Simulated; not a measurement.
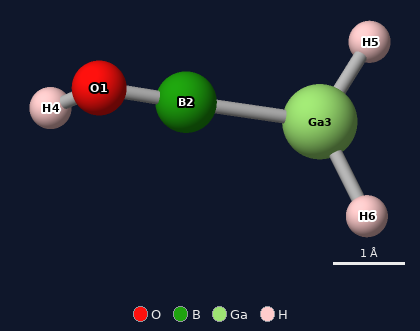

*The structure as given in the input (ball-and-stick view, seen at a tilt; atoms are numbered from 1 in the order of the input). Sticks mark near contacts.*

Bond lengths as drawn: B–Ga 1.99 Å, B–O 1.31 Å, Ga–H 1.56 Å and H–O 0.97 Å.

**Run report: GaBH3O, single-point calculation**

The run: single-point calculation of GaBH3O, multiplicity 2. Method and program: CCSD(T)/def2-SVP, UHF.

The geometry was optimised with PBE0/def2-SVP.

Log:
```
Functional definition: HF
  name "HF"
  exchange = exact_x
  correlation = 0
these checks for a lower state are left out or cut short: cluster_reference, increment
750 factors; integrals over basis functions are off by at most 8.4e-4 eV
mean field evaluation 1: about -55078.8138 eV, gradient 2.0e1 eV
mean field evaluation 2: about -55078.8474 eV, gradient 2.0e1 eV
mean field evaluation 4: about -55080.7953 eV, gradient 2.2e0 eV
mean field evaluation 8: about -55080.8729 eV, gradient 4.7e-1 eV
mean field evaluation 16: about -55080.8852 eV, gradient 2.2e-6 eV
mean field -55080.88519726 eV, -2024.1851958344 hartree, gradient 2.2e-6 eV, S^2 0.757351; 0 other end points of the search recorded, 0 dependent functions left out
11 core orbitals not correlated: weight in the atoms' cores, before any rotation towards them, 1.000 or more for the frozen orbitals, at most 0.000 for the correlated occupied ones
reference -55080.88519726 eV, -2024.1851958344 hartree; 13, 12 occupied and 51, 52 virtual orbitals, 750 factors
second order -12.73391215 eV of doubles, -0.00000000 eV of singles
cycle   1  -12.61638935 eV  change    1.2e-1 eV  update   1.1e-1
cycle   2  -13.09767340 eV  change   -4.8e-1 eV  update   3.5e-2
cycle   3  -13.20271184 eV  change   -1.1e-1 eV  update   2.0e-2
cycle   4  -13.19381730 eV  change    8.9e-3 eV  update   6.2e-3
cycle   5  -13.19421917 eV  change   -4.0e-4 eV  update   3.0e-3
cycle   6  -13.19433346 eV  change   -1.1e-4 eV  update   1.2e-3
cycle   7  -13.19411771 eV  change    2.2e-4 eV  update   5.0e-4
cycle   8  -13.19430169 eV  change   -1.8e-4 eV  update   1.9e-4
cycle   9  -13.19436115 eV  change   -5.9e-5 eV  update   6.6e-5
cycle  10  -13.19432682 eV  change    3.4e-5 eV  update   2.5e-5
cycle  11  -13.19433943 eV  change   -1.3e-5 eV  update   1.0e-5
perturbative correction -0.40380188 eV, -0.0148394453 hartree
Total energy: -55094.48333857 eV, -2024.6849183103 hartree
Checks for a lower state left out: cluster_reference, increment
```

This output came from the following input.

The input:
```yaml
crystal:
  periodic: [false, false, false]
  atoms:
    - {symbol: O, position_ang: [-0.905110, -1.426499, 0.985548]}
    - {symbol: B, position_ang: [-0.457279, -0.290396, 0.510546]}
    - {symbol: Ga, position_ang: [0.184566, 1.472484, -0.167250]}
    - {symbol: H, position_ang: [-0.565131, -2.236612, 0.578969]}
    - {symbol: H, position_ang: [-0.614250, 2.132435, -1.336475]}
    - {symbol: H, position_ang: [1.458004, 2.084889, 0.499161]}
basis:
  gaussian: {orbitals: def2-SVP}
magnetization: {spin_polarized: true, initial_magnetization: 1}
correlation: {method: ccsd_t, frozen_orbitals: {B: 1, Ga: 9, H: 0, O: 1}}
scf: {omitted_lower_state_checks: [cluster_reference, increment]}
```

Command:
```bash
dft run run.yaml --threads 1 --pin off --max-ram 3480MiB --events-out events.jsonl --progress --plain --runs-dir runs
```

Results in brief:

| quantity | value |
| --- | --- |
| outcome | converged |
| total energy | −2024.684918 hartree |
| SCF energy | −2024.185196 hartree |
| MP2 energy | −2024.653158 hartree |
| CCSD energy | −2024.670079 hartree |
| correlation energy | −0.499722 hartree |
| (T) correction | −0.014839 hartree |
| basis functions | 75 |
| T1 diagnostic | 0.017 |
| ⟨S²⟩ | 0.757 |
| SCF solution under orbital rotations | stable |
| hardware | 1 thread of Arm Neoverse V2, 112 GiB of memory available, shared host |
| wall time | 13 s |
| peak memory | 0.36 GiB |
